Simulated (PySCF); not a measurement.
# C5H6FO2 (SMILES CO[C]1C=C(F)OC1) (doublet): what the fields show

```xyz
14

C     2.2183    0.5092    0.0157
O     1.3594   -0.5999    0.1526
C     0.0351   -0.3303    0.0546
C    -0.6602    0.8490   -0.1552
C    -1.9923    0.5126   -0.1662
F    -3.0582    1.2879   -0.3310
O    -2.2337   -0.8181    0.0222
C    -0.9697   -1.4433    0.1751
H     2.0305    1.2513    0.7981
H     3.2305    0.1218    0.1128
H     2.0969    0.9818   -0.9640
H    -0.2758    1.8390   -0.2860
H    -0.8496   -2.2126   -0.6024
H    -0.9321   -1.9491    1.1516
```

Geometry: GFN2-xTB.

These are results of UKS B3LYP, pcH-1 on C F H O, non-relativistic, mean-field spin-orbit, GIAO in PySCF, not measurements.

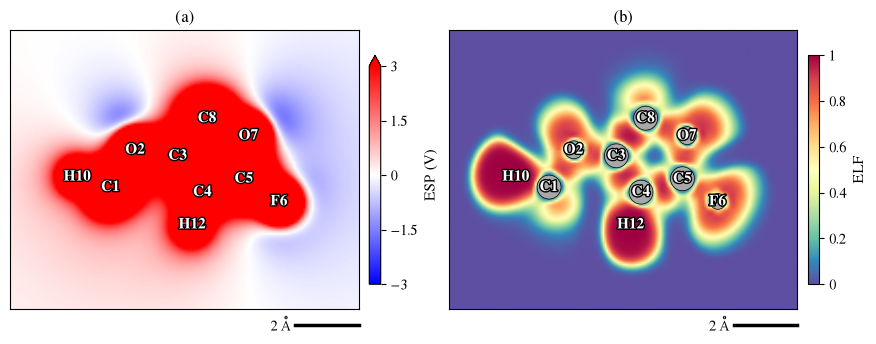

Figure 1. (a) electrostatic potential; (b) electron localisation function on the plane of atoms C3, C4 and H12. Grey discs cover the atomic cores in the ELF map.

What do the fields say about this system?

Answer. The plane passes through C, O, F and H nuclei. C–F (1.33 Å): the ELF peaks at about 0.85 between the atoms: a shared but strongly polarised pair. C–O (1.36 Å): the ELF peaks at about 0.90 between the atoms, as expected for a shared but strongly polarised pair. C–C (1.37 Å): the ELF peaks at about 0.95 between the atoms, as expected for localised, covalent bonding. C–H (1.07 Å): the ELF climbs to about 1 towards the hydrogen, as it does in any bond to H (an ordinary covalent bond to hydrogen). C–O (1.41 Å): the ELF peaks at about 0.90 between the atoms, as expected for a polar covalent bond. The ELF also peaks beside F6, O2 and O7, away from the bonds: non-bonding electrons, paired or unpaired. In this plane, outside the dense part of the molecule, the potential is most negative (−1.6 V) near O7.

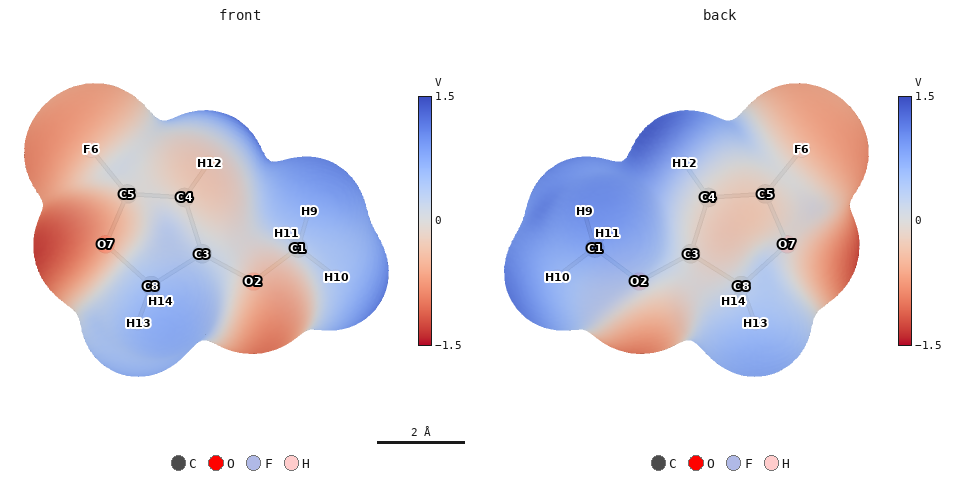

Figure 2. The molecular electrostatic potential painted on the density surface at 0.002 e/bohr³, seen from the front and from behind; the colour scale runs from red (negative) to blue (positive).

Where is the surface potential most negative and most positive?

Answer. The most negative region (about −1.3 V) lies over O7, the most positive (about +1.3 V) over H12. O7 is a likely acceptor of a hydrogen bond.

Time and hardware: the PySCF run behind this (14 atoms in its input) needed 2.1 min of wall time on one thread of Intel Xeon at 2.5 GHz, with a peak memory of 0.96 GiB. The host was shared, so the time is rough.
